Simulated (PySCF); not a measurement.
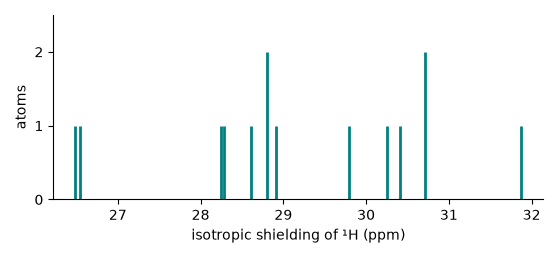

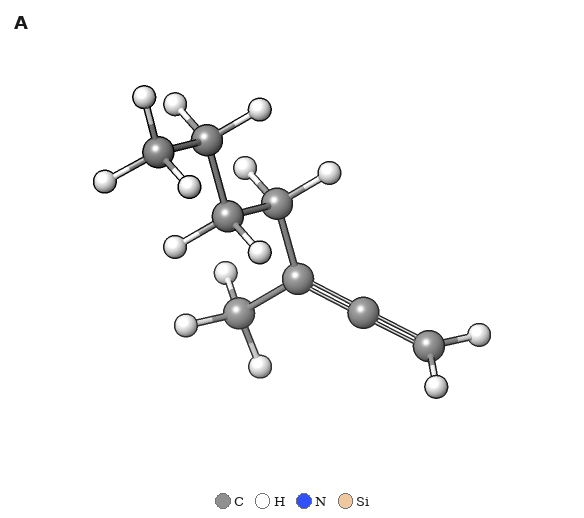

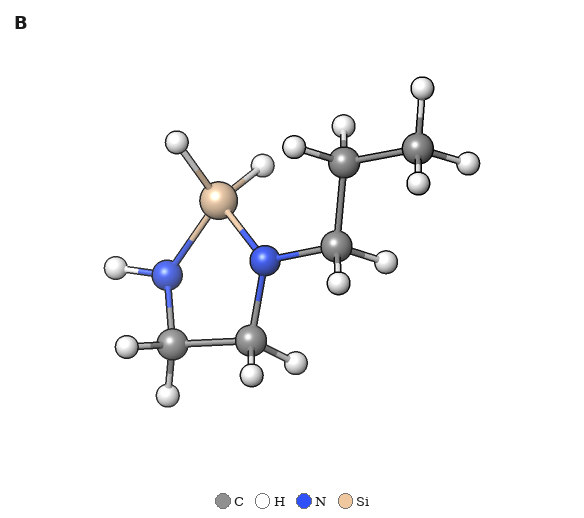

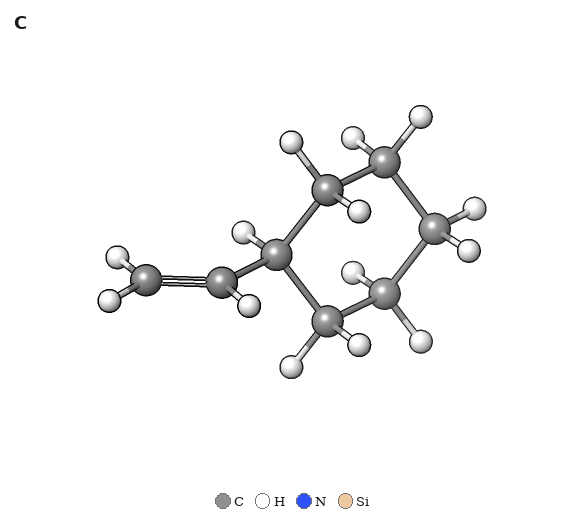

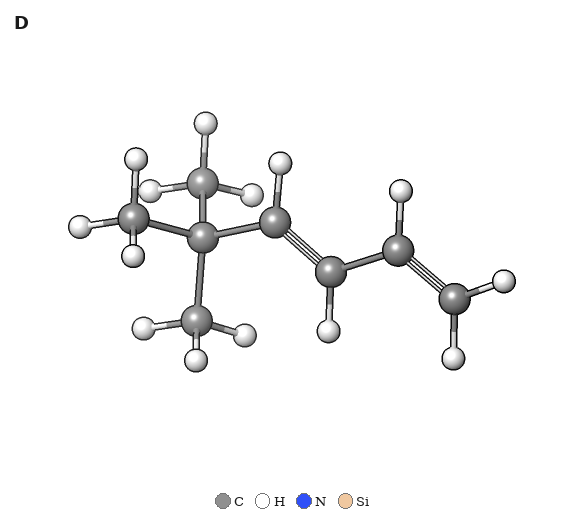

The sticks are computed shieldings of one of the molecules, for one fixed geometry (GFN2-xTB) with near-equal lines merged to their mean. Low shielding means a high chemical shift. Method: GIAO PBE0/pcSseg-1 NMR shielding, non-relativistic, gas phase (PySCF 2.14.0).

**Match the spectrum to a structure.**

B, `CCCN1CCN[SiH2]1`. Its 14 H atoms give lines at 26.49, 26.54, 28.24, 28.28, 28.61, 28.80 (2 atoms), 28.91, 29.80, 30.25, 30.41, 30.71 (2 atoms), 31.87 ppm.

The geometry is semi-empirical. Around Si such bond lengths and angles can be off by a tenth of an ångström or more and by several degrees, and values that hang on the shape move with them.

Timing: 4 timed runs behind this (PBE0/pcSseg-1 NMR shielding; inputs of 22 atoms) took 34 to 40 s of wall time each, on one thread (processor not recorded).
